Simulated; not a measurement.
**Alloy of Ge and Sn (49 of 128 Ge sites exchanged), 128 atoms**

How does this alloy cell relax, and what gap do PBEsol give?

Program: an electronic-structure code, PAW, plane waves. These are calculated values, not measurements.

### Step 1. The system as built

128 atoms (79 Ge, 49 Sn); a = 16.982 Å, b = 16.982 Å, c = 16.982 Å, α = 60.00°, β = 60.00°, γ = 60.00°. All atoms were shaken off their sites by about 0.02 Å along each axis.

Steps to follow: (2) PBEsol cell relaxation at the single k point (½, ½, ½), on 1 × NVIDIA GB200 with 8 threads of Arm Neoverse-V2.

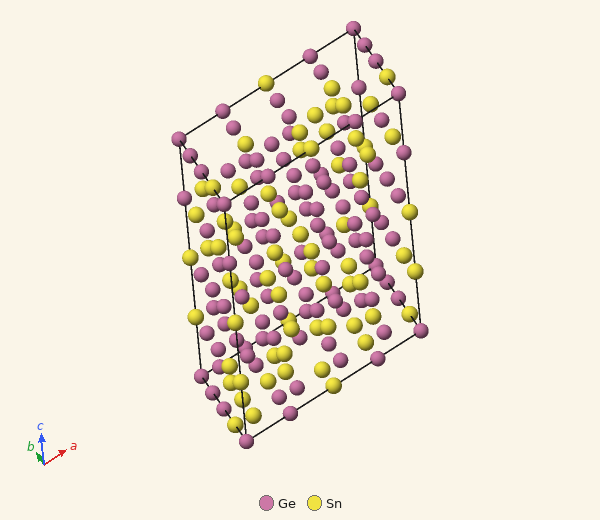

Start, viewed slightly off an axis; germanium pink, tin yellow. Atoms on faces are repeated.

### Step 2. Relaxing cell and atoms with PBEsol

The input, in.yaml:

```yaml
crystal:
  lattice:
    - [0.000000, 12.007756, 12.007756]
    - [12.007756, 0.000000, 12.007756]
    - [12.007756, 12.007756, 0.000000]
  atoms:
    - { symbol: Ge, position: [0.999648, 0.001472, 0.999391] }
    - { symbol: Ge, position: [0.998790, 0.499874, 0.999953] }
    - { symbol: Ge, position: [0.251754, 0.250391, 0.248773] }
    - { symbol: Ge, position: [0.501104, 0.501118, 0.997070] }
    - { symbol: Ge, position: [0.498211, 0.999645, 0.500296] }
    - { symbol: Ge, position: [0.999771, 0.501447, 0.501817] }
    - { symbol: Ge, position: [0.248626, 0.249807, 0.751142] }
    - { symbol: Ge, position: [0.749099, 0.749268, 0.248755] }
    - { symbol: Ge, position: [0.750869, 0.248787, 0.748382] }
    - { symbol: Ge, position: [0.563181, 0.064817, 0.061196] }
    - { symbol: Ge, position: [0.062612, 0.064572, 0.562445] }
    - { symbol: Ge, position: [0.315319, 0.310946, 0.310171] }
    - { symbol: Ge, position: [0.561944, 0.059926, 0.563624] }
    - { symbol: Ge, position: [0.810631, 0.312313, 0.313652] }
    - { symbol: Ge, position: [0.063967, 0.563578, 0.560837] }
    - { symbol: Ge, position: [0.311669, 0.812410, 0.313127] }
    - { symbol: Ge, position: [0.561431, 0.562457, 0.563495] }
    - { symbol: Ge, position: [0.311879, 0.811857, 0.812481] }
    - { symbol: Ge, position: [0.251375, 0.249897, 0.000278] }
    - { symbol: Ge, position: [0.999221, 0.500382, 0.250225] }
    - { symbol: Ge, position: [0.247510, 0.750919, 0.999697] }
    - { symbol: Ge, position: [0.998615, 0.001078, 0.750865] }
    - { symbol: Ge, position: [0.502369, 0.502147, 0.247072] }
    - { symbol: Ge, position: [0.749177, 0.748110, 0.001936] }
    - { symbol: Ge, position: [0.498183, 0.001376, 0.745564] }
    - { symbol: Ge, position: [0.748581, 0.249177, 0.499959] }
    - { symbol: Ge, position: [0.999427, 0.498257, 0.751406] }
    - { symbol: Ge, position: [0.248028, 0.751054, 0.500011] }
    - { symbol: Ge, position: [0.498803, 0.504045, 0.749860] }
    - { symbol: Ge, position: [0.749618, 0.751301, 0.500110] }
    - { symbol: Ge, position: [0.062205, 0.062542, 0.314476] }
    - { symbol: Ge, position: [0.564610, 0.059987, 0.312111] }
    - { symbol: Ge, position: [0.061689, 0.562424, 0.311934] }
    - { symbol: Ge, position: [0.311681, 0.812240, 0.064538] }
    - { symbol: Ge, position: [0.563378, 0.060541, 0.813611] }
    - { symbol: Ge, position: [0.811494, 0.311728, 0.564043] }
    - { symbol: Ge, position: [0.063826, 0.561434, 0.813727] }
    - { symbol: Ge, position: [0.313391, 0.810187, 0.562010] }
    - { symbol: Ge, position: [0.750215, 0.000983, 0.248356] }
    - { symbol: Ge, position: [0.999489, 0.752753, 0.997879] }
    - { symbol: Ge, position: [0.998670, 0.251036, 0.500598] }
    - { symbol: Ge, position: [0.251916, 0.498542, 0.249052] }
    - { symbol: Ge, position: [0.499146, 0.752064, 0.997989] }
    - { symbol: Ge, position: [0.248832, 0.001426, 0.749674] }
    - { symbol: Ge, position: [0.997993, 0.750817, 0.497694] }
    - { symbol: Ge, position: [0.252786, 0.499626, 0.750032] }
    - { symbol: Ge, position: [0.749614, 0.501394, 0.748823] }
    - { symbol: Ge, position: [0.560183, 0.312703, 0.063420] }
    - { symbol: Ge, position: [0.812028, 0.062578, 0.311332] }
    - { symbol: Ge, position: [0.063311, 0.813450, 0.061149] }
    - { symbol: Ge, position: [0.309160, 0.564212, 0.312477] }
    - { symbol: Ge, position: [0.561410, 0.812442, 0.062926] }
    - { symbol: Ge, position: [0.560935, 0.312948, 0.563497] }
    - { symbol: Ge, position: [0.812439, 0.562213, 0.314191] }
    - { symbol: Ge, position: [0.314226, 0.564267, 0.810919] }
    - { symbol: Ge, position: [0.562086, 0.810931, 0.563882] }
    - { symbol: Ge, position: [0.811648, 0.562800, 0.810367] }
    - { symbol: Ge, position: [0.250719, 0.998898, 0.000779] }
    - { symbol: Ge, position: [0.751284, 0.997899, 0.998743] }
    - { symbol: Ge, position: [0.499254, 0.250731, 0.250424] }
    - { symbol: Ge, position: [0.749451, 0.998469, 0.501468] }
    - { symbol: Ge, position: [0.998606, 0.750034, 0.250733] }
    - { symbol: Ge, position: [0.250395, 0.501264, 0.501285] }
    - { symbol: Ge, position: [0.499643, 0.748429, 0.251469] }
    - { symbol: Ge, position: [0.498764, 0.250360, 0.749164] }
    - { symbol: Ge, position: [0.746456, 0.500296, 0.502511] }
    - { symbol: Ge, position: [0.501763, 0.749657, 0.748324] }
    - { symbol: Ge, position: [0.313355, 0.061014, 0.062714] }
    - { symbol: Ge, position: [0.812879, 0.063161, 0.063336] }
    - { symbol: Ge, position: [0.063167, 0.311662, 0.311787] }
    - { symbol: Ge, position: [0.311830, 0.062818, 0.561758] }
    - { symbol: Ge, position: [0.812779, 0.561517, 0.060616] }
    - { symbol: Ge, position: [0.812772, 0.062181, 0.560332] }
    - { symbol: Ge, position: [0.061456, 0.812535, 0.311912] }
    - { symbol: Ge, position: [0.312646, 0.562104, 0.562205] }
    - { symbol: Ge, position: [0.565696, 0.812758, 0.309769] }
    - { symbol: Ge, position: [0.564582, 0.311908, 0.812425] }
    - { symbol: Ge, position: [0.813207, 0.563404, 0.562044] }
    - { symbol: Ge, position: [0.562574, 0.813409, 0.812929] }
    - { symbol: Sn, position: [0.498905, 0.999920, 0.001960] }
    - { symbol: Sn, position: [0.000320, 0.000255, 0.499742] }
    - { symbol: Sn, position: [0.749089, 0.250862, 0.253097] }
    - { symbol: Sn, position: [0.249546, 0.748937, 0.250221] }
    - { symbol: Sn, position: [0.502653, 0.500098, 0.500843] }
    - { symbol: Sn, position: [0.250096, 0.752063, 0.750045] }
    - { symbol: Sn, position: [0.750884, 0.749371, 0.750093] }
    - { symbol: Sn, position: [0.063359, 0.063117, 0.061647] }
    - { symbol: Sn, position: [0.063748, 0.562039, 0.062864] }
    - { symbol: Sn, position: [0.560697, 0.564638, 0.062425] }
    - { symbol: Sn, position: [0.311696, 0.315009, 0.812346] }
    - { symbol: Sn, position: [0.810159, 0.815780, 0.311011] }
    - { symbol: Sn, position: [0.812227, 0.311785, 0.812710] }
    - { symbol: Sn, position: [0.811529, 0.813785, 0.811430] }
    - { symbol: Sn, position: [0.999506, 0.001928, 0.249364] }
    - { symbol: Sn, position: [0.499754, 0.002015, 0.249385] }
    - { symbol: Sn, position: [0.747656, 0.250897, 0.999150] }
    - { symbol: Sn, position: [0.249633, 0.247934, 0.503150] }
    - { symbol: Sn, position: [0.312383, 0.313427, 0.061767] }
    - { symbol: Sn, position: [0.813596, 0.312865, 0.061151] }
    - { symbol: Sn, position: [0.059814, 0.066581, 0.813663] }
    - { symbol: Sn, position: [0.315341, 0.311605, 0.563207] }
    - { symbol: Sn, position: [0.561030, 0.563130, 0.313381] }
    - { symbol: Sn, position: [0.811850, 0.812975, 0.061405] }
    - { symbol: Sn, position: [0.560921, 0.564209, 0.812151] }
    - { symbol: Sn, position: [0.813308, 0.812901, 0.561987] }
    - { symbol: Sn, position: [0.999745, 0.249366, 0.001479] }
    - { symbol: Sn, position: [0.248733, 0.999198, 0.253323] }
    - { symbol: Sn, position: [0.498301, 0.250642, 0.000744] }
    - { symbol: Sn, position: [0.501010, 0.249938, 0.499358] }
    - { symbol: Sn, position: [0.748160, 0.501648, 0.252463] }
    - { symbol: Sn, position: [0.747537, 0.998017, 0.752757] }
    - { symbol: Sn, position: [0.499989, 0.749815, 0.499896] }
    - { symbol: Sn, position: [0.064130, 0.310412, 0.061575] }
    - { symbol: Sn, position: [0.313530, 0.063645, 0.310123] }
    - { symbol: Sn, position: [0.060931, 0.313296, 0.563772] }
    - { symbol: Sn, position: [0.310665, 0.062774, 0.812160] }
    - { symbol: Sn, position: [0.814442, 0.061989, 0.812317] }
    - { symbol: Sn, position: [0.063719, 0.813826, 0.561619] }
    - { symbol: Sn, position: [0.000075, 0.255792, 0.246740] }
    - { symbol: Sn, position: [0.252216, 0.500978, 0.997960] }
    - { symbol: Sn, position: [0.249952, 0.001231, 0.501034] }
    - { symbol: Sn, position: [0.747628, 0.500327, 0.002054] }
    - { symbol: Sn, position: [0.998659, 0.249739, 0.750074] }
    - { symbol: Sn, position: [0.000837, 0.748567, 0.748925] }
    - { symbol: Sn, position: [0.313817, 0.562010, 0.060269] }
    - { symbol: Sn, position: [0.563138, 0.310903, 0.314914] }
    - { symbol: Sn, position: [0.061437, 0.311959, 0.813008] }
    - { symbol: Sn, position: [0.063678, 0.813711, 0.811405] }
kpoints:
  mp_grid: { grid: [1, 1, 1], shift: [0.5, 0.5, 0.5] }
hamiltonian:
  xc: pbesol
scf:
  occupations: { method: fermi_dirac, width: 0.01 }
relax:
  f_tol: 0.03
  max_steps: 80
  escape_saddle: false
  adjacent_minimum: "off"
  cell: { fix: [shape] }
output:
  forces: true
  eigenvalues: true
  populations: true
```

On the command line:

```bash
> dft run in.yaml --threads 8 --pin off --max-ram 118750MiB --runs-dir r --events-out ev --progress --plain --backend cuda --devices 0, --max-vram 170GiB
```

Only the run's report was kept, not its log:

```csv
item,value
plane waves,68105
k points,1
bands,1076
electrons,1792
SCF iterations of the last step,8
free energy (eV),-627557.2032
E at zero smearing (eV),-627557.2027
Fermi energy (eV),7.854
largest force (eV/Å),0.005 on atom 84
pressure (GPa),0.00
```

It took 14 s on 1 × NVIDIA GB200 with 8 threads of Arm Neoverse-V2, shared host; peak host memory 3.2 GiB.

Step by step (solves on a freshly chosen basis count as rows, and their energies jump a little):

```csv
accepted step,energy change (eV),largest force component (eV/Å),SCF cycles,pressure (GPa)
1,0.000,2.293,11,1.53
2,-9.520,0.584,11,-0.89
3,-10.457,0.499,9,0.66
4,-10.794,0.194,7,0.04
5,-10.828,0.101,6,0.01
6,-10.833,0.039,8,-0.02
7,-10.836,0.004,8,0.00
8,-10.840,0.004,8,0.00
```

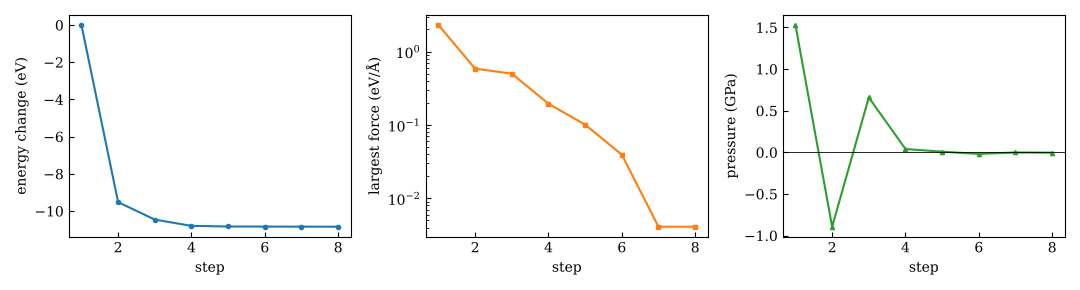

Energy, largest force component and pressure along the relaxation.

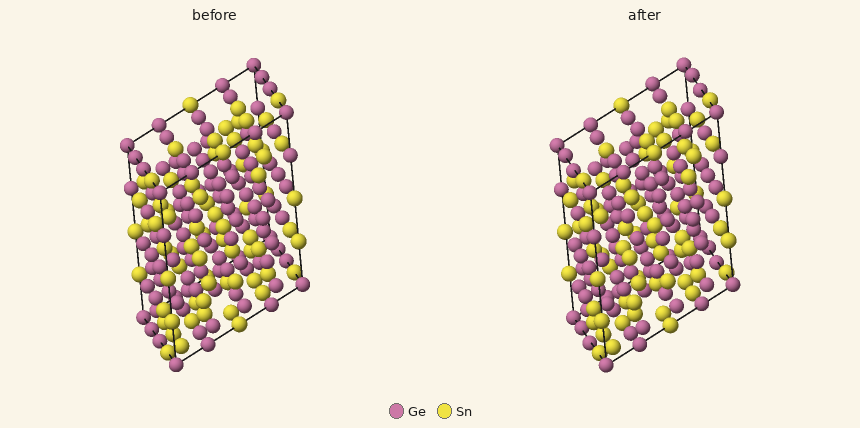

The cell before and after the relaxation.

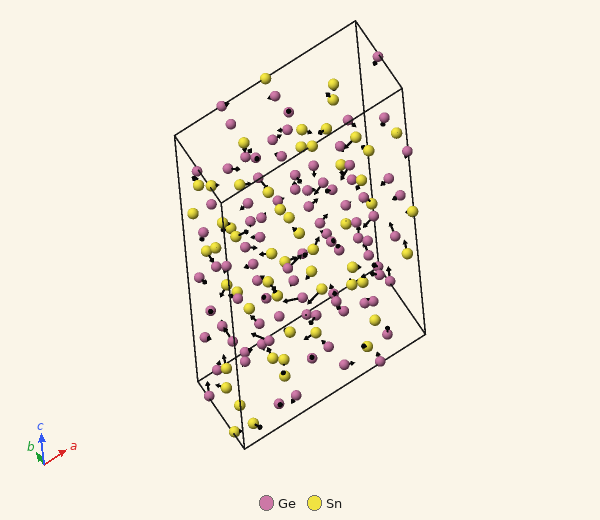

The relaxed cell; black arrows show the larger shifts of the atoms, drawn 5 times longer.

|  | before | after | change |
| --- | --- | --- | --- |
| a (Å) | 16.982 | 17.016 | +0.20 % |
| b (Å) | 16.982 | 17.016 | +0.20 % |
| c (Å) | 16.982 | 17.016 | +0.20 % |
| volume (Å³/atom) | 27.052 | 27.218 | +0.61 % |

Bond lengths by pair after relaxation (within a distance cut, which drops stretched bonds):

```csv
pair,count,mean (Å),spread (Å),least,most
Ge–Ge,98,2.500,0.025,2.445,2.583
Ge–Sn,120,2.645,0.024,2.584,2.740
Sn–Sn,38,2.781,0.027,2.729,2.832
```

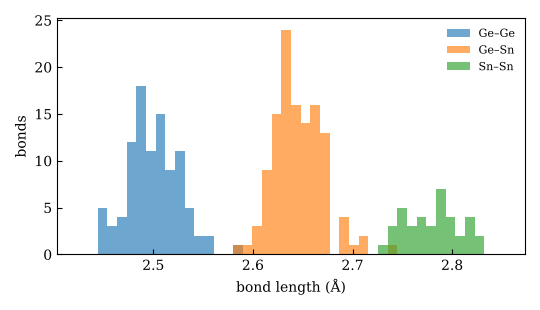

Spread of the bond lengths.

Spacing of the frontier levels at the single k point (½, ½, ½): 0.12 eV (7.793 to 7.911 eV).

### Step 3. Results

```
             level        time  top filled to lowest empty (eV)
PBEsol, relaxation  14 s (GPU)                             0.12
```

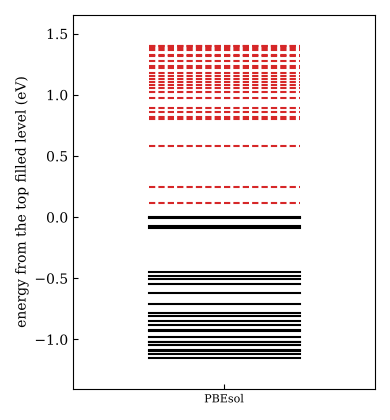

Levels near the gap by PBEsol: filled black, empty red and dashed.

| quantity | value |
| --- | --- |
| relaxation | 8 recorded steps, 10.84 eV gained |
| largest shift | 0.33 Å (Ge1) |
| relaxed cell | a = 17.016 Å, b = 17.016 Å, c = 17.016 Å, α = 60.00°, β = 60.00°, γ = 60.00° |
| mean bonds | Ge–Ge 2.500, Ge–Sn 2.645, Sn–Sn 2.781 Å |

**In words.** The relaxation lowers the energy by 10.84 eV; the largest shift is 0.33 Å (Ge1), while the volume changes by +0.6 %. The mean lengths of the listed bonds run from Ge–Ge 2.50 Å to Sn–Sn 2.78 Å. A spacing under 0.2 eV need not be a band gap: disorder can split levels that lie at the Fermi energy. No spin–orbit coupling is included; with elements this heavy it would shift the edges. With one k point the spacing samples only the states that fold onto it, so it can exceed the gap over the zone.
